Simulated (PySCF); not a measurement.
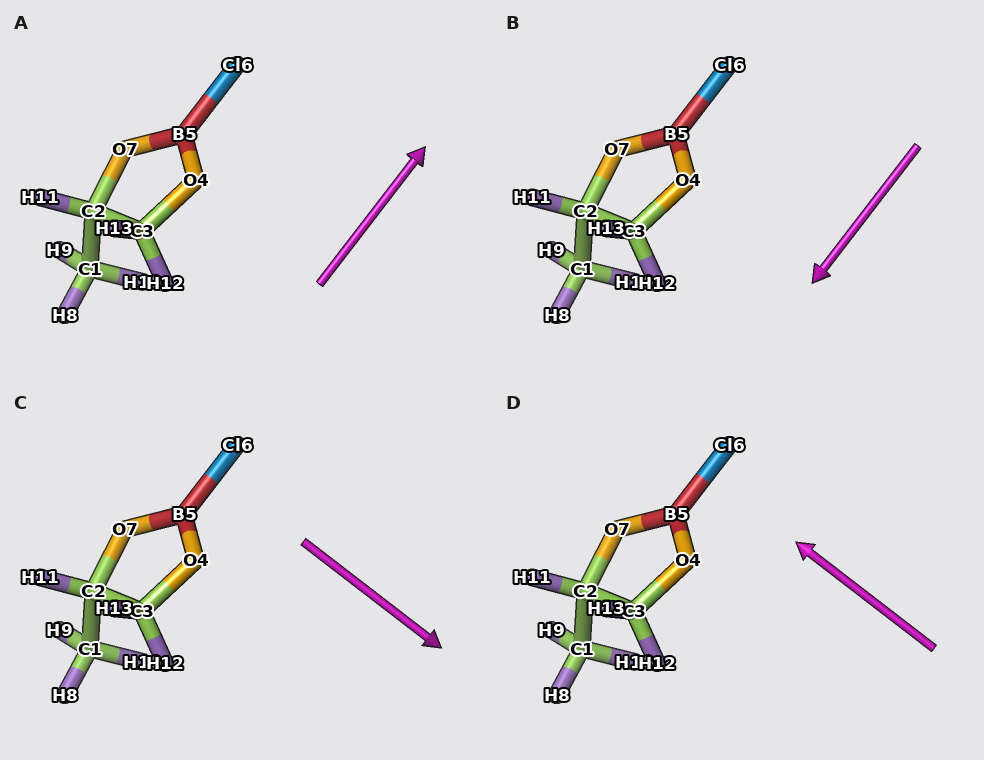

The same molecule four times, each with an arrow. The computed structure is the end point of a GFN2-xTB optimisation. No frequency run is at hand to confirm it as a minimum. Level of theory: ωB97X-D/def2-SVPD, gas phase (PySCF 2.14.0).

**Which arrow points along the dipole moment, from the negative to the positive end?**

B. The dipole moment is 3.43 D; it points from the side of Cl6 to the side of H8 (the outermost atoms at the two ends).

The geometry is semi-empirical. Around B such bond lengths and angles can be off by a tenth of an ångström or more and by several degrees, and values that hang on the shape move with them.

The TDDFT wB97X-D/def2-SVPD run behind this (13 atoms in its input) took 85 s of wall time on one thread of Intel Xeon at 2.5 GHz, with a peak memory of 0.85 GiB. The host was shared with other jobs, which can slow a run.
